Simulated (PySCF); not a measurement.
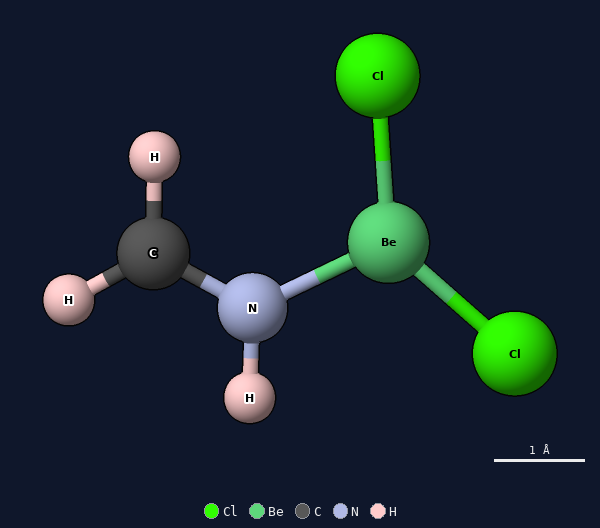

**Figure 1.** The structure as given in the input (ball-and-stick view, seen at a tilt). Sticks mark near contacts. Bond lengths as drawn: Be–Cl 1.89 to 1.90 Å, Be–N 1.71 Å, C–H 1.10 Å, C–N 1.27 Å and H–N 1.02 Å.

## CH3BeCl2N: NMR shielding calculation

CH3BeCl2N, computed with GIAO PBE0/pcSseg-2 NMR shielding, non-relativistic, gas phase (PySCF 2.14.0).

The geometry comes from this level: PBE0-D3(BJ)/def2-SVPD. Figures and captions count atoms from 1; the log counts them from 0 in places.

### Input file
```
{"job": {"kind": "nmr", "xc": "PBE0", "basis": "pcSseg-2"}, "charge": 0, "multiplicity": 1, "parts": [{"atoms": "0-2", "charge": 0, "multiplicity": 1}, {"atoms": "3-7", "charge": 0, "multiplicity": 1}]}
Cl    -1.446406     0.307797     1.010881
Be    -0.328841    -0.774125    -0.065649
Cl     1.425016    -1.478704     0.103249
C     -0.577016    -1.976969    -2.418338
N     -1.085660    -1.224108    -1.531589
H     -1.112270    -2.237435    -3.338557
H      0.431919    -2.365878    -2.237281
H     -2.023744    -0.870115    -1.719149
```

The first line tells a small driver script what to run in PySCF; the rest is the geometry in Å.

Machine: 1 CPU thread, shared host.

Launched with:
```bash
OMP_NUM_THREADS=1 python <driver script> task.json out
```

### What the program printed
```
coarse grid: 8320 points
cycle   1  E = -1029.5582737217  dE =  3.540e-01  |g| = 3.802e-01  |ddm| = 1.943e+00
cycle   2  E = -1029.5539563770  dE =  4.317e-03  |g| = 4.710e-01  |ddm| = 8.229e-01
cycle   3  E = -1029.6024164786  dE = -4.846e-02  |g| = 1.033e-01  |ddm| = 3.573e-01
cycle   4  E = -1029.6043320525  dE = -1.916e-03  |g| = 5.138e-02  |ddm| = 8.584e-02
cycle   5  E = -1029.6048464378  dE = -5.144e-04  |g| = 6.230e-03  |ddm| = 2.822e-02
cycle   6  E = -1029.6048542979  dE = -7.860e-06  |g| = 2.888e-03  |ddm| = 7.444e-03
final grid: 72840 points
cycle   7  E = -1029.6136068775  dE = -7.763e-05  |g| = 7.853e-03  |ddm| = 2.508e-02
cycle   8  E = -1029.6136062056  dE =  6.719e-07  |g| = 7.047e-03  |ddm| = 9.925e-03
cycle   9  E = -1029.6136161257  dE = -9.920e-06  |g| = 7.270e-04  |ddm| = 5.707e-03
cycle  10  E = -1029.6136162503  dE = -1.247e-07  |g| = 2.623e-04  |ddm| = 7.346e-04
cycle  11  E = -1029.6136162631  dE = -1.278e-08  |g| = 1.152e-04  |ddm| = 1.896e-04
cycle  12  E = -1029.6136162657  dE = -2.588e-09  |g| = 2.309e-05  |ddm| = 5.879e-05
cycle  13  E = -1029.6136162658  dE = -1.291e-10  |g| = 4.007e-06  |ddm| = 1.537e-05
converged SCF energy = -1029.6136162658

GIAO shielding tensors (ppm)
atom      isotropic    diamagn.    paramagn.     s11        s22        s33       span
  0 Cl     937.142    1150.030    -212.888    777.695   1011.670   1022.061    244.366
  1 Be      94.692     145.373     -50.681     76.396     82.412    125.268     48.871
  2 Cl     978.468    1150.731    -172.263    817.495   1040.174   1077.735    260.240
  3 C       -4.756     249.294    -254.049   -104.944    -53.050    143.727    248.671
  4 N      -37.542     319.151    -356.693   -256.533    -77.920    221.825    478.358
  5 H       23.303      25.186      -1.883     21.263     22.615     26.032      4.769
  6 H       22.510      30.295      -7.785     19.211     19.665     28.655      9.444
  7 H       21.601      28.643      -7.042     17.729     20.473     26.600      8.871

== part 1 alone, relaxed ==
coarse grid: 4312 points
cycle   1  E = -934.9810271241  dE =  1.651e-01  |g| = 2.613e-01  |ddm| = 1.327e+00
cycle   2  E = -934.9804554347  dE =  5.717e-04  |g| = 2.958e-01  |ddm| = 4.937e-01
cycle   3  E = -935.0022107531  dE = -2.176e-02  |g| = 3.187e-02  |ddm| = 2.382e-01
cycle   4  E = -935.0023632995  dE = -1.525e-04  |g| = 1.264e-02  |ddm| = 2.662e-02
cycle   5  E = -935.0024002099  dE = -3.691e-05  |g| = 1.259e-03  |ddm| = 9.256e-03
cycle   6  E = -935.0024007282  dE = -5.183e-07  |g| = 3.322e-05  |ddm| = 1.176e-03
final grid: 34520 points
cycle   7  E = -935.0101879819  dE = -3.021e-05  |g| = 5.113e-03  |ddm| = 1.287e-02
cycle   8  E = -935.0101880120  dE = -3.006e-08  |g| = 3.606e-03  |ddm| = 4.629e-03
cycle   9  E = -935.0101899350  dE = -1.923e-06  |g| = 7.321e-04  |ddm| = 2.868e-03
cycle  10  E = -935.0101900802  dE = -1.452e-07  |g| = 1.032e-04  |ddm| = 5.852e-04
cycle  11  E = -935.0101900826  dE = -2.370e-09  |g| = 1.355e-05  |ddm| = 7.955e-05
cycle  12  E = -935.0101900826  dE = -4.195e-11  |g| = 6.585e-07  |ddm| = 1.136e-05
converged SCF energy = -935.0101900826

GIAO shielding tensors (ppm)
atom      isotropic    diamagn.    paramagn.     s11        s22        s33       span
  0 Cl     969.442    1148.598    -179.156    878.746    878.747   1150.834    272.088
  1 Be      94.121     147.247     -53.126     57.651     57.651    167.061    109.410
  2 Cl     969.442    1148.598    -179.156    878.745    878.746   1150.834    272.090

== part 2 alone, relaxed ==
coarse grid: 4008 points
cycle   1  E = -94.5247576928  dE =  6.741e-02  |g| = 3.149e-01  |ddm| = 1.389e+00
cycle   2  E = -94.4828943320  dE =  4.186e-02  |g| = 5.409e-01  |ddm| = 6.501e-01
cycle   3  E = -94.5482300152  dE = -6.534e-02  |g| = 5.833e-02  |ddm| = 3.853e-01
cycle   4  E = -94.5489558341  dE = -7.258e-04  |g| = 2.114e-02  |ddm| = 4.519e-02
cycle   5  E = -94.5490595639  dE = -1.037e-04  |g| = 2.501e-03  |ddm| = 1.344e-02
cycle   6  E = -94.5490607906  dE = -1.227e-06  |g| = 4.235e-04  |ddm| = 1.605e-03
final grid: 38320 points
cycle   7  E = -94.5510273050  dE = -2.642e-05  |g| = 4.826e-03  |ddm| = 1.501e-02
cycle   8  E = -94.5510252804  dE =  2.025e-06  |g| = 5.778e-03  |ddm| = 6.824e-03
cycle   9  E = -94.5510323948  dE = -7.114e-06  |g| = 1.244e-03  |ddm| = 4.056e-03
cycle  10  E = -94.5510327368  dE = -3.421e-07  |g| = 2.186e-04  |ddm| = 7.075e-04
cycle  11  E = -94.5510327470  dE = -1.019e-08  |g| = 2.505e-05  |ddm| = 1.105e-04
cycle  12  E = -94.5510327471  dE = -1.207e-10  |g| = 3.984e-06  |ddm| = 1.836e-05
converged SCF energy = -94.5510327471

GIAO shielding tensors (ppm)
atom      isotropic    diamagn.    paramagn.     s11        s22        s33       span
  0 C        9.347     250.320    -240.973   -110.240      9.181    129.102    239.342
  1 N     -129.110     315.861    -444.971   -498.616   -134.793    246.080    744.696
  2 H       23.139      30.279      -7.140     20.324     22.528     26.564      6.240
  3 H       23.381      29.514      -6.134     21.649     23.348     25.145      3.496
  4 H       20.275      31.524     -11.249     10.027     25.351     25.448     15.421
```

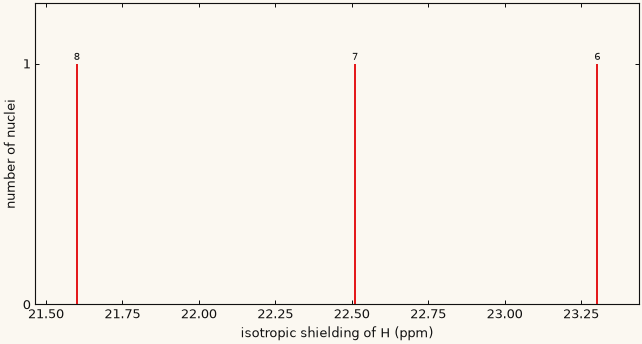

**Figure 2.** Isotropic shieldings of the hydrogen nuclei in this fixed geometry, labelled by atom number; shielding grows to the right, so chemical shift grows to the left. The least shielded is H8 (21.6 ppm), the most shielded H6 (23.3 ppm).

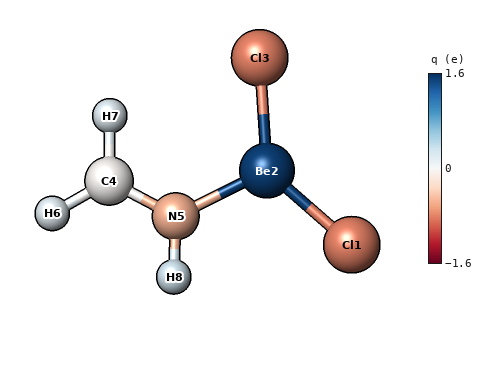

**Figure 3.** IAO charges, as the colour of each atom (ball-and-stick view, seen on its broad side; atoms are numbered from 1 in the order of the input). By element: Cl −0.79, Be +1.50, C −0.03, N −0.56 and H +0.17 to +0.30 e.

### Summary

- outcome: converged
- total energy: −1029.613616 hartree
- HOMO: −8.13 eV
- LUMO: −2.95 eV
- dipole moment: 7.77 D
- isotropic shielding, Cl: 937.1 to 978.5 ppm
- isotropic shielding, Be: 94.7 ppm
- isotropic shielding, C: −4.8 ppm
- isotropic shielding, N: −37.5 ppm
- isotropic shielding, H: 21.6 to 23.3 ppm
- wall time: 28 s
- peak memory: 0.8 GiB

Hardware used: one thread of Arm Neoverse V1. The machine was shared with other jobs.
